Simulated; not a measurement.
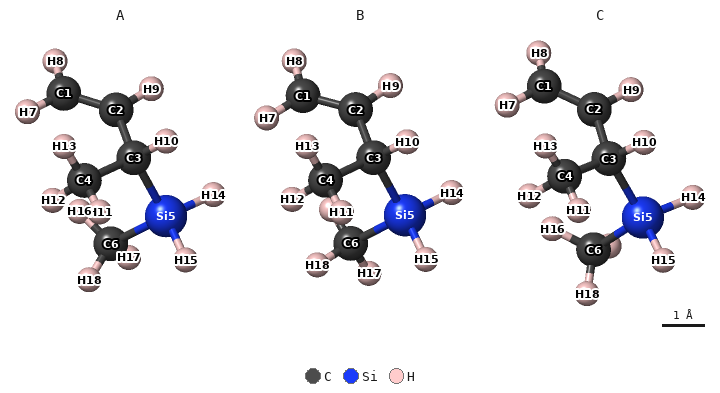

3 geometries from one relaxation of C$_{5}$H$_{12}$Si, in shuffled order. A ball-and-stick model, seen from a free direction.

The run was meant to prepare an end point of a later path (torsion) calculation, from a guessed geometry; whether the relaxed structure still is that end point isn't judged here.

The calculation used RKS revPBE-D4/STO-3G. Set-up: no spin polarisation; force threshold 0.015 eV/Å; at most 40 steps.

### Order the frames from highest to lowest energy.

C, A, B. They are steps 0, 5, 16, at +0.666 eV, +0.037 eV relative to the last. The energy falls by 0.666 eV in 14 accepted moves (16 points after the start). Largest force component: 5.4 eV/Å at the start, 0.0082 eV/Å at the end. The line search rejected the trial steps at points 9, 15 of the run, counted from 0. The largest move after the best rigid fit is that of H18, 1.04 Å. Largest moves by element: H 1.04 Å, C 0.23 Å, Si 0.08 Å. Among the contacts that change: C1–H8 1.021 → 1.103 Å, C4–H13 1.030 → 1.108 Å, C3–C4 1.502 → 1.561 Å, Si5–H14 1.503 → 1.458 Å. Bond angles that change, for instance: C3–C4–H13 118.1° → 110.8°, H11–C4–H12 102.8° → 108.0°, C2–C1–H7 118.1° → 122.5°. Among other motions, groups turn about Si5–C6 by about 55°. Cost: 120 s on 1 thread of Arm Neoverse N1, with other jobs on the host, peak memory 0.12 GiB.

Limits of the set-up: STO-3G is a minimal basis, so the numbers are rough.
